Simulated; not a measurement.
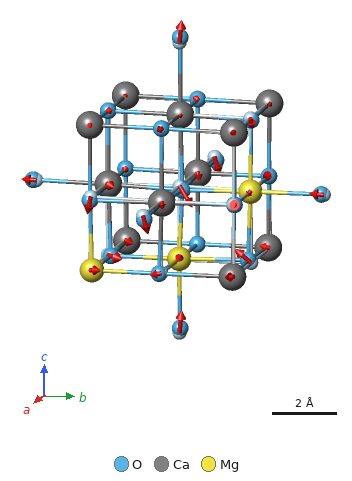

A relaxation of a crystal of O32Ca28Mg4 (a generated structure, set up in P1). The starting structure is drawn faded, the final one solid; red arrows show the displacements (the part carried along by the change of the cell is left out), 5 times their true length.

A ball-and-stick model of the atoms within 5.0 Å of the atom that moves most (axes of the cell of the calculation (origin shifted)), seen slightly off an axis.

Level of theory: DFT, PBEsol, PAW, plane waves. Set-up: plane-wave cutoff 420 eV; k-point mesh 1 × 1 × 1; mesh shifted by (0.25, 0.25, 0.25); no spin polarisation; cell relaxed at fixed shape; force threshold 0.03 eV/Å; at most 80 steps.

**Which element moves most?**

Oxygen: up to 0.16 Å, against 0.09 Å for calcium.

**Describe the change and its energy.**

After 4 geometry steps the energy has fallen by 17.8 meV per atom. The largest force component goes from 0.81 to 0.011 eV/Å. The pressure goes from 1.29 to 0.02 GPa. The largest move relative to the cell is that of an O atom, 0.16 Å along [1 2 −3]. Largest moves by element: O 0.16 Å, Ca 0.09 Å, Mg 0.08 Å. The drawn cell changes as follows: a = b = c 9.402 → 9.422 Å (+0.2 %); the volume changes by +0.6 %. Among the contacts that change: Ca–O 2.323 → 2.505 Å, Mg–O 2.384 → 2.220 Å, Ca–O 2.307 → 2.470 Å, Mg–O 2.334 → 2.189 Å. Bond angles that change, for instance: Ca–O–Ca 91.3° → 86.7°, Ca–O–Ca 179.5° → 174.9°, O–Ca–O 90.3° → 86.0°. The space group stays P1 (No. 1).

The run behind this (64 atoms in its input) needed 58 s of wall time on 7 threads of Arm Neoverse V2. The host was shared, so the time is rough. The program was a development build.
